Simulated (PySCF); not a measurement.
Consider C₃H₁₄B₂N₂.

The calculation's input:

```
{"job": {"kind": "nmr", "xc": "PBE0", "basis": "pcSseg-1"}, "charge": 0, "multiplicity": 1}
C     -3.043762     0.468370     0.117606
C     -1.773784    -0.362321     0.251689
C     -0.608729     0.256041    -0.518008
N      0.623978    -0.500833    -0.336741
B      1.395069    -0.392451     1.049756
N      2.692572     0.189537     0.342212
B      1.942223     0.034007    -1.047600
H     -3.862611     0.005714     0.663093
H     -3.333496     0.557779    -0.927311
H     -2.888014     1.467973     0.516112
H     -1.493032    -0.442885     1.303259
H     -1.958978    -1.372957    -0.122667
H     -0.432713     1.273614    -0.163924
H     -0.853864     0.308199    -1.585908
H      0.432720    -1.464484    -0.583623
H      1.594472    -1.460212     1.531916
H      0.899072     0.397955     1.783772
H      2.919571     1.141992     0.594816
H      3.528918    -0.369183     0.446266
H      2.444461    -0.797866    -1.731732
H      1.767008     1.078953    -1.583455
```

Run with:

```sh
OMP_NUM_THREADS=1 python probes_run.py task.json out
```

Geometry: GFN2-xTB.

Computed with PBE0/pcSseg-1, SCF density, gas phase, non-relativistic (PySCF).

Q: What will maps of the electron density and electron localisation function show?

A: C–N (1.46 Å): the density is about 1.9 e/Å³ at the midpoint; the ELF peaks at about 0.95 between the atoms (a shared electron pair).
C–C (1.52 Å): the density is about 1.6 e/Å³ at the midpoint; the ELF peaks at about 0.95 between the atoms (localised, covalent bonding).
B–N (1.59 Å): the density is about 1.3 e/Å³ at the midpoint; the ELF peaks at about 0.95 between the atoms; a polar covalent bond.
C–H (1.09 Å): the density is about 2 e/Å³ at the midpoint; the ELF climbs to about 1 towards the hydrogen, as it does in any bond to H: an ordinary covalent bond to hydrogen.

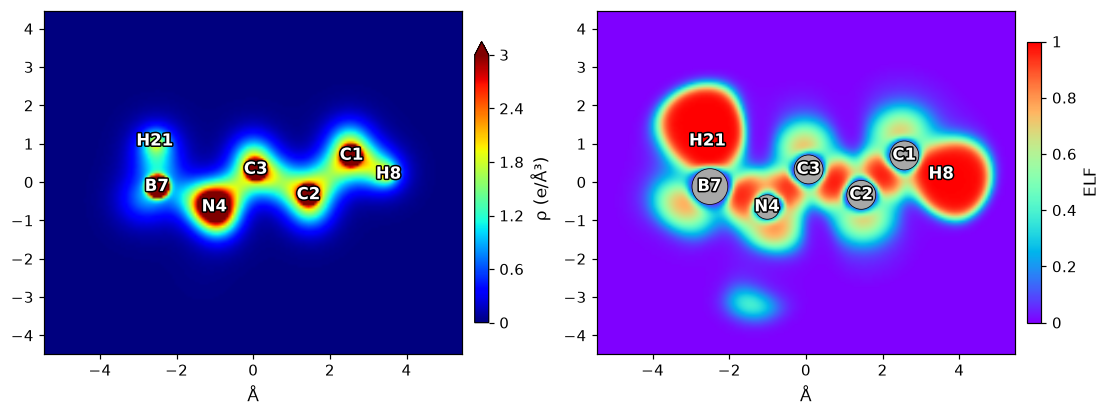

Computed electron density and electron localisation function on the plane of atoms C2, C1 and H8, in this order. Grey discs cover the atomic cores in the ELF map. 

Timing: the PBE0/pcSseg-1 NMR shielding run behind this (21 atoms in its input) needed 66 s of wall time on one thread of Arm Neoverse N1, with a peak memory of 0.85 GiB. The host was shared with other jobs, which can slow a run.
